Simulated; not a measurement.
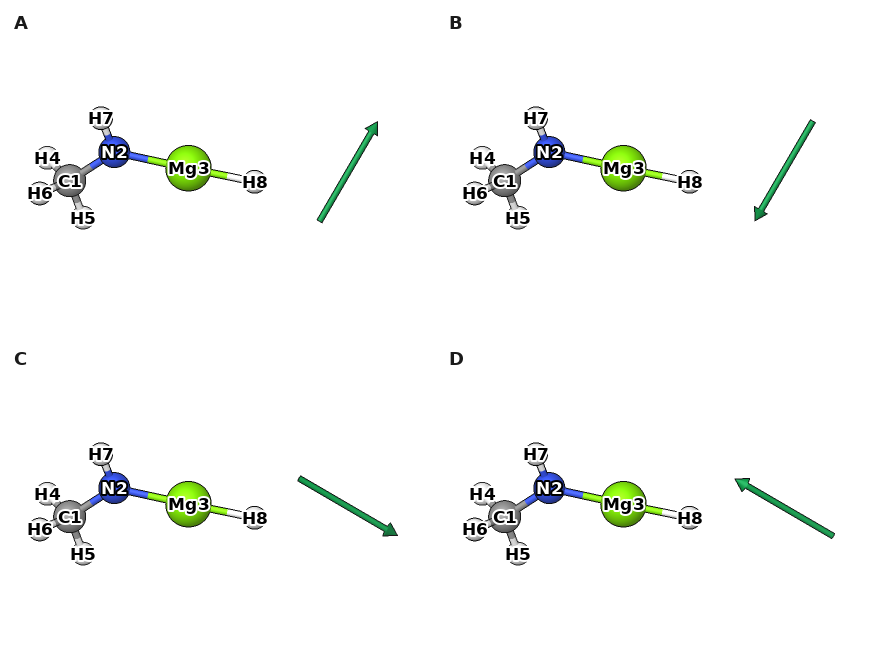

The same molecule four times, each with an arrow. The computed structure is the end point of a PBE-D4/def2-SVP optimisation. No frequency run is at hand to confirm it as a minimum. Method: RKS PBE-D4/def2-SVP.

Which arrow points along the dipole moment, from the negative to the positive end?

Answer. D. The dipole moment is 0.79 D; it points from the side of H8 to the side of H4, H6 (the outermost atoms at the two ends).

The run behind this (8 atoms in its input) took 13 s of wall time on 2 threads of Arm Neoverse V1. The host was shared, so the time is rough. The program was a development build.
